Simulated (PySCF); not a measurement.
# COF2 (SMILES O=C(F)F) at 6 levels

We compute a comparison of 6 runs (B2PLYP/aug-cc-pVDZ, B3LYP/aug-cc-pVDZ, BHLYP/aug-cc-pVDZ, CAM-B3LYP/aug-cc-pVDZ, TPSS/aug-cc-pVDZ, revPBE/aug-cc-pVDZ) of COF2. The job is set up through a Python script.

Program for the calculation: PySCF 2.14.0.

2 further runs of the same task are left out: 2 set aside as unsound or not needed. Runs told in other sessions of the task aren't counted.

## (1) The system as given

COF2: 4 atoms, total charge 0, spin state singlet. As SMILES, `O=C(F)F`. The shape is that of a GFN2-xTB optimisation.

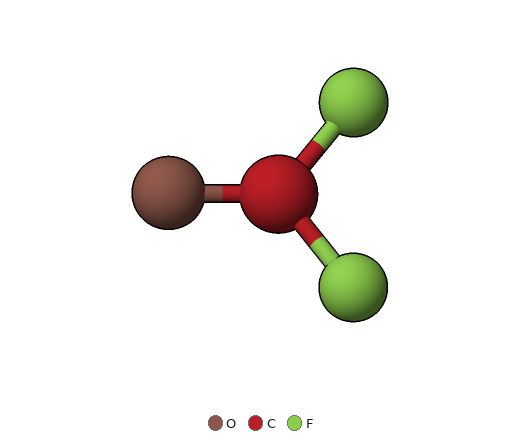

The structure, seen from a chosen angle (oxygen brown, carbon red, fluorine green).

## (2) The energy at B2PLYP/aug-cc-pVDZ (run 1)

Input file run.py:

```python
from pyscf import gto, dft, mp

mol = gto.Mole()
mol.atom = [
    ('O', (-1.243810, -0.157330, 0.153910)),
    ('C', (-0.102510, -0.013170, 0.012900)),
    ('F', (0.851050, -0.823360, 0.422470)),
    ('F', (0.495270, 0.993860, -0.589280)),
]
mol.max_memory = 1860
mol.basis = 'aug-cc-pvdz'
mol.verbose = 3
mol.spin = 0
mol.build()

myscf = dft.RKS(mol, xc='0.53*HF + 0.47*B88, 0.73*LYP')
myscf.grids.level = 5
myscf.conv_tol = 1e-10
myscf.kernel()
if not myscf.converged:
    myscf = myscf.newton().run(myscf.mo_coeff, myscf.mo_occ)

pt = mp.MP2(myscf, frozen=4).run()
energy = myscf.e_tot + 0.27 * pt.e_corr
print('PT2 part  %.8f' % (0.27 * pt.e_corr))
print('Final energy', energy)
```

Started as:

```bash
$ OMP_NUM_THREADS=1 python run.py
```

Standard output:

```text
converged SCF energy = -312.599909617552
E(RMP2) = -313.476376563224  E_corr = -0.876466945672729
E(SCS-RMP2) = -313.43848746958  E_corr = -0.838577852028093
PT2 part  -0.23664608
Final energy -312.8365556928832
```

It took 12 s on 1 thread of Arm Neoverse V2, shared host; peak memory 0.45 GiB.

## (3) A single-point energy at B3LYP/aug-cc-pVDZ (run 2)

Input file job.py:

```python
# O=C(F)F
from pyscf import gto, dft

mol = gto.M(
    atom=[
    ('O', (-1.243810, -0.157330, 0.153910)),
    ('C', (-0.102510, -0.013170, 0.012900)),
    ('F', (0.851050, -0.823360, 0.422470)),
    ('F', (0.495270, 0.993860, -0.589280)),
],
    basis='aug-cc-pvdz',
    charge=0,
    spin=0,
    max_memory=1860,
    verbose=3,
)

mf = dft.RKS(mol, xc='b3lyp')
mf.grids.level = 5
mf.conv_tol = 1e-10
mf.kernel()
if not mf.converged:
    mf = mf.newton().run(mf.mo_coeff, mf.mo_occ)

e_final = mf.e_tot
print('E = %.10f Eh' % e_final)
```

Started as:

```bash
$ OMP_NUM_THREADS=1 python job.py
```

Standard output:

```text
converged SCF energy = -313.058414465377
E = -313.0584144654 Eh
```

It took 13 s on 1 thread of Arm Neoverse V2, shared host; peak memory 0.45 GiB.

Runs 3 to 4 aren't shown in full; the table further down has their settings and results.

## (4) The energy at TPSS/aug-cc-pVDZ (run 5)

Input file job.py:

```python
from pyscf import gto, dft

mol = gto.M(
    atom='''
O       -1.243810      -0.157330       0.153910
C       -0.102510      -0.013170       0.012900
F        0.851050      -0.823360       0.422470
F        0.495270       0.993860      -0.589280
''',
    spin=0,
    basis='aug-cc-pvdz',
    max_memory=1860,
    verbose=3,
)

mf = dft.RKS(mol, xc='tpss')
mf.grids.level = 5
mf.conv_tol = 1e-10
mf.kernel()
if not mf.converged:
    mf = mf.newton().run(mf.mo_coeff, mf.mo_occ)

energy = mf.e_tot
print(f'total energy: {energy:.8f} hartree')
```

Started as:

```bash
$ OMP_NUM_THREADS=1 python job.py
```

Standard output:

```text
converged SCF energy = -313.091355591623
total energy: -313.09135559 hartree
```

Wall time 25 s (1 thread of Arm Neoverse V2, shared host); peak memory 0.5 GiB.

## (5) A single-point energy at revPBE/aug-cc-pVDZ (run 6)

Input file run.py:

```python
from pyscf import gto, dft

molecule = gto.Mole()
molecule.atom = [
    ('O', (-1.243810, -0.157330, 0.153910)),
    ('C', (-0.102510, -0.013170, 0.012900)),
    ('F', (0.851050, -0.823360, 0.422470)),
    ('F', (0.495270, 0.993860, -0.589280)),
]
molecule.spin = 0
molecule.basis = 'aug-cc-pvdz'
molecule.max_memory = 1860
molecule.verbose = 3
molecule.build()

ks = dft.RKS(molecule)
ks.xc = 'revpbe'
ks.grids.level = 5
ks.conv_tol = 1e-10
ks.kernel()
if not ks.converged:
    ks = ks.newton().run(ks.mo_coeff, ks.mo_occ)

e_final = ks.e_tot
print('Final energy', e_final)
```

Started as:

```bash
$ OMP_NUM_THREADS=1 python run.py
```

Standard output:

```text
converged SCF energy = -312.968160120396
Final energy -312.9681601203963
```

Wall time 12 s (1 thread of Arm Neoverse V2, shared host); peak memory 0.45 GiB.

## (6) The series

```
run                  level  frozen core orbitals  energy (Eh)  dipole moment (D)  HOMO energy (eV)  LUMO energy (eV)  wall time
  1     B2PLYP/aug-cc-pVDZ                     4  -312.836556               0.97            -12.36              0.60       12 s
  2      B3LYP/aug-cc-pVDZ                     –  -313.058414               0.95            -10.25             -0.86       13 s
  3      BHLYP/aug-cc-pVDZ                     –  -312.926892               0.96            -12.40              0.40       11 s
  4  CAM-B3LYP/aug-cc-pVDZ                     –  -312.975518               0.96            -12.10              0.52       17 s
  5       TPSS/aug-cc-pVDZ                     –  -313.091356               0.94             -8.73             -1.56       25 s
  6     revPBE/aug-cc-pVDZ                     –  -312.968160               0.96             -8.55             -1.59       12 s
```

## (7) Results

| quantity | value |
| --- | --- |
| run 6: total energy | -312.96816 Eh |
| run 6: dipole moment | 0.96 D |
| run 6: HOMO energy | -8.55 eV |
| run 6: LUMO energy | -1.59 eV |
| run 6: HOMO–LUMO gap | 6.96 eV |

In words: The dipole moment (its size) runs from 0.94 D (TPSS/aug-cc-pVDZ) to 0.97 D (B2PLYP/aug-cc-pVDZ). A double hybrid's value is that of its SCF part. The HOMO–LUMO gap runs from 6.96 eV (revPBE/aug-cc-pVDZ) to 12.97 eV (B2PLYP/aug-cc-pVDZ). Totals of different functionals can't be ranked against each other. All runs together took 91 s, the longest 25 s.
